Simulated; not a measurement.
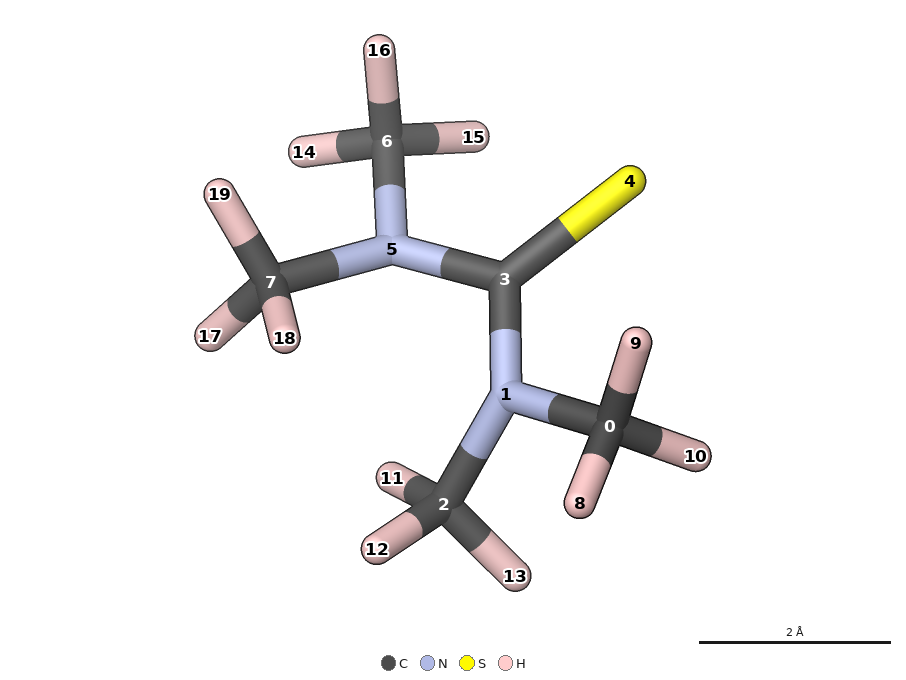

Starting geometry of the run. Atoms are numbered from 0, in the order of the input.

Input:

```yaml
crystal:
  periodic: [false, false, false]
  atoms:
    - {symbol: C, position_ang: [1.518833, 0.083112, -2.041240]}
    - {symbol: N, position_ang: [0.750431, -0.210838, -0.855852]}
    - {symbol: C, position_ang: [0.829336, -1.592895, -0.429551]}
    - {symbol: C, position_ang: [-0.327099, 0.566885, -0.541728]}
    - {symbol: S, position_ang: [-0.968006, 1.676610, -1.603108]}
    - {symbol: N, position_ang: [-0.839644, 0.366274, 0.707861]}
    - {symbol: C, position_ang: [-2.113738, 0.947009, 1.056266]}
    - {symbol: C, position_ang: [0.024257, 0.114738, 1.842926]}
    - {symbol: H, position_ang: [2.500560, -0.386253, -1.939971]}
    - {symbol: H, position_ang: [1.636165, 1.158818, -2.151599]}
    - {symbol: H, position_ang: [1.032047, -0.297171, -2.947151]}
    - {symbol: H, position_ang: [-0.013685, -1.841659, 0.210467]}
    - {symbol: H, position_ang: [1.758826, -1.801607, 0.110149]}
    - {symbol: H, position_ang: [0.793199, -2.246775, -1.308139]}
    - {symbol: H, position_ang: [-2.513712, 0.407198, 1.918231]}
    - {symbol: H, position_ang: [-2.802609, 0.862879, 0.218728]}
    - {symbol: H, position_ang: [-2.021374, 2.009513, 1.310850]}
    - {symbol: H, position_ang: [-0.256590, -0.799699, 2.375591]}
    - {symbol: H, position_ang: [1.059543, 0.031743, 1.521179]}
    - {symbol: H, position_ang: [-0.046751, 0.952158, 2.546082]}
basis:
  gaussian: {orbitals: def2-SVP}
magnetization: {spin_polarized: true, initial_magnetization: 0}
hamiltonian: {xc: {name: BLYP}, dispersion: d4}
md: {timestep: 0.5 fs, n_steps: 50, ensemble: nvt_langevin, temperature: 1000, initial_velocities: maxwell_boltzmann, friction: 0.01, seed: 433}
```

Command:

```sh
dft run in.yaml --threads 2 --pin off --events-out ev --progress --plain --max-ram 22528MiB --backend cuda --devices 0, --max-vram 18GiB
```

Result (its end):

```
mean field -19180.32731174 eV, -704.8640278136 hartree, gradient 1.6e-5 eV, S^2 0.000000; 0 other end points of the search recorded, 0 dependent functions left out
the calculation of the forces begins
reference -19180.32768784 eV, -704.8640416349 hartree; 36, 36 occupied and 140, 140 virtual orbitals, 2035 factors
2035 factors; their error is unknown
mean field -19180.32731174 eV, -704.8640278136 hartree, gradient 2.4e-5 eV, S^2 0.000000; 1 other end points of the search recorded, 0 dependent functions left out
the calculation of the forces begins
reference -19180.32768784 eV, -704.8640416349 hartree; 36, 36 occupied and 140, 140 virtual orbitals, 2035 factors
md step    50: t =    25.00 fs  T =   679.3 K  F+E_penalty+E_count = -19181.50842094 eV  E_kin = 1.756082 eV  (37 SCF iters, 3 dispersion substeps)
Total energy: -19181.50879704 eV, -704.9074465974 hartree
Atom 0 at     1.603997    -0.037449    -2.030821 Å, force     0.490564    -3.133313     0.717986 eV/Å
Atom 1 at     0.893352    -0.180065    -0.742551 Å, force    -0.673285     0.092013     1.082681 eV/Å
Atom 2 at     0.649709    -1.564012    -0.326518 Å, force     0.642575     0.397383     1.781043 eV/Å
Atom 3 at    -0.217304     0.588748    -0.476532 Å, force    -2.028948     2.442179    -0.147951 eV/Å
Atom 4 at    -0.790813     1.629734    -1.745276 Å, force    -0.052449    -0.466117     1.027759 eV/Å
Atom 5 at    -0.908020     0.554519     0.816407 Å, force     0.831920    -0.978487    -1.982336 eV/Å
Atom 6 at    -2.416895     0.964404     0.743837 Å, force     0.880113    -1.818200    -1.133539 eV/Å
Atom 7 at    -0.099939     0.026391     1.995174 Å, force     0.432849    -0.146608    -0.957260 eV/Å
Atom 8 at     2.620552    -0.487877    -1.852123 Å, force    -0.193084     0.320762    -0.070935 eV/Å
Atom 9 at     1.706930     0.956439    -2.395862 Å, force    -0.230040     1.217052    -0.291547 eV/Å
Atom 10 at     1.140101    -0.764568    -2.779453 Å, force     0.092462     0.990120     0.182918 eV/Å
Atom 11 at    -0.263299    -1.648654     0.303247 Å, force     0.407789     0.094765    -0.181276 eV/Å
Atom 12 at     1.503820    -2.023284     0.215968 Å, force     0.011014    -0.095650    -0.179777 eV/Å
Atom 13 at     0.420531    -2.072863    -1.203820 Å, force    -0.314742    -1.826030    -2.155879 eV/Å
Atom 14 at    -3.068652     0.730569     1.627420 Å, force     0.886751    -0.297584    -0.081430 eV/Å
Atom 15 at    -2.768373     0.383133    -0.198074 Å, force    -0.013184     0.721019     1.340093 eV/Å
Atom 16 at    -2.581131     2.011872     0.475245 Å, force     0.478165     0.502512     0.071034 eV/Å
Atom 17 at    -0.523161    -0.779026     2.662411 Å, force    -0.448004     0.668323    -0.434986 eV/Å
Atom 18 at     0.914150    -0.436867     1.667819 Å, force    -1.492702     0.994858     0.158437 eV/Å
Atom 19 at     0.138197     0.950627     2.504488 Å, force     0.292234     0.321003     1.254965 eV/Å
Dipole moment:     0.193392    -0.649034     0.582537 e Å
```

The calculation finished and met its thresholds.

The run behind this (20 atoms in its input) took 1.9 min of wall time on one NVIDIA H100 GPU, with 2 threads of AMD EPYC 7R13. The host and GPU were shared, and the program was a development build.
